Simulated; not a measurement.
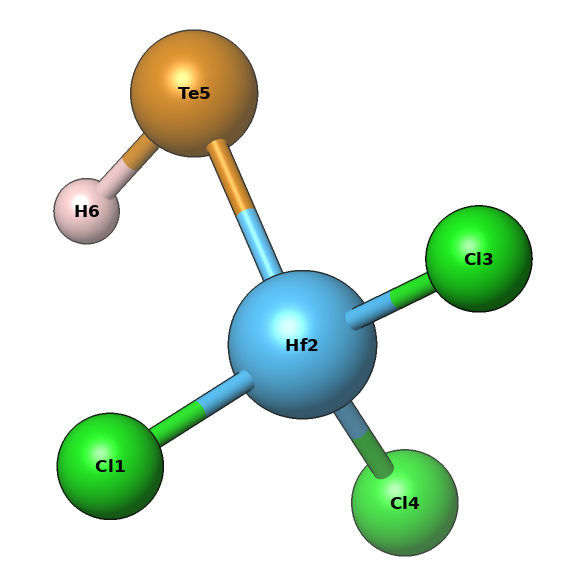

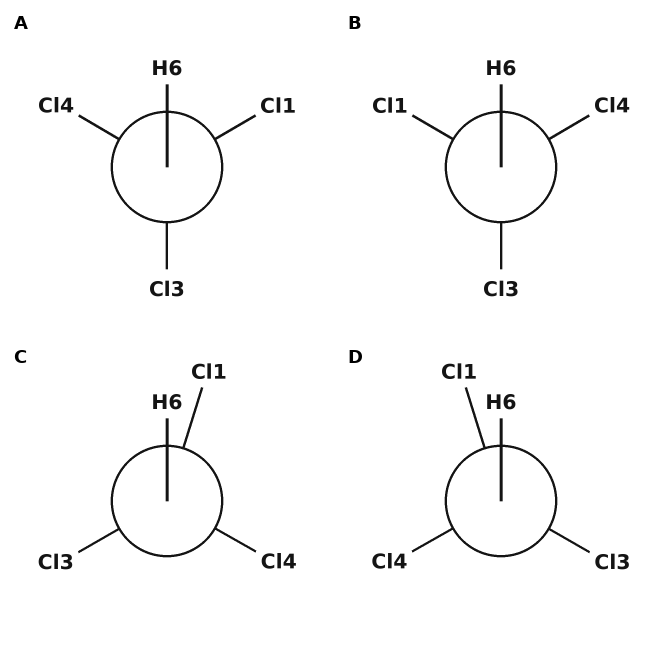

Atoms fade into the background with distance from the viewer. Bonds that would overlap in a projection are set slightly apart. Charge 0, singlet. The computed structure is the end point of a PBE0-D4/def2-TZVP optimisation.

Q: Which Newman projection shows the view along Te5–Hf2, with Te5 in front?

A: B. The torsion angle H6–Te5–Hf2–Cl1 is −60°, synclinal (gauche).

Timing: the PBE0-D4/def2-TZVP relaxation behind this (6 atoms in its input) took 60 s of wall time on 4 threads of Intel Xeon Platinum 8559C. The host was shared, and the program was a development build.
